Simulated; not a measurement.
System: Mn5Cu, space group P-3m1 (No. 164), 6 atoms in the cell.

```cif
data_structure
_symmetry_space_group_name_H-M 'P 1'
_symmetry_Int_Tables_number 1
_cell_length_a 2.4892
_cell_length_b 2.4892
_cell_length_c 12.3815
_cell_angle_alpha 90.000
_cell_angle_beta 90.000
_cell_angle_gamma 120.000
_cell_volume 66.44
loop_
_atom_site_label
_atom_site_type_symbol
_atom_site_fract_x
_atom_site_fract_y
_atom_site_fract_z
_atom_site_occupancy
Mn1 Mn 0.33333 0.66667 0.82375 1
Mn2 Mn 0.00000 0.00000 0.50000 1
Mn3 Mn 0.66667 0.33333 0.17625 1
Mn4 Mn 0.66667 0.33333 0.66578 1
Mn5 Mn 0.33333 0.66667 0.33422 1
Cu1 Cu 0.00000 0.00000 0.00000 1
```

DFT PBE, scalar-relativistic, plane waves, PAW, spin-polarised, 18×18×4 k mesh, 420 eV cutoff.

What will the band structure and density of states look like? The path is Γ–M–K–Γ–A–L–H–A|L–M|H–K.

A metal: bands cross the Fermi level along this path. At K the nearest levels lie 0.52 eV below and 0.21 eV above the Fermi level. The density of states at the Fermi level is about 6.6 per eV and cell (mean within 0.25 eV), or 1.1 per atom. By projected weight, the states within 0.3 eV of the Fermi level are Mn 3d almost alone.

The structure is an invented one, so it need not be a known or stable phase.

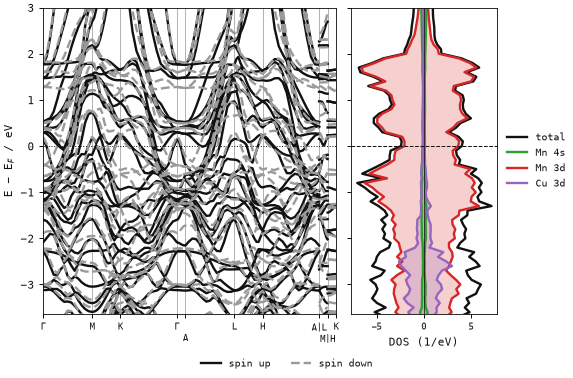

Band structure and density of states. Energies are counted from the Fermi level. The partial curves are projected on Löwdin-orthogonalised atomic shells. Spin-down states are drawn negative.

Timing: the run behind this (6 atoms in its input, 2 SCF iterations) took 57 s of wall time on 4 threads of Arm Neoverse V1, with a peak memory of 1.1 GiB. Command: `dft run input.yaml --threads 4 --pin off --max-ram 8192MiB --backend cpu --events-out ev --progress --plain --runs-dir out`. The host was shared, and the program was a development build.
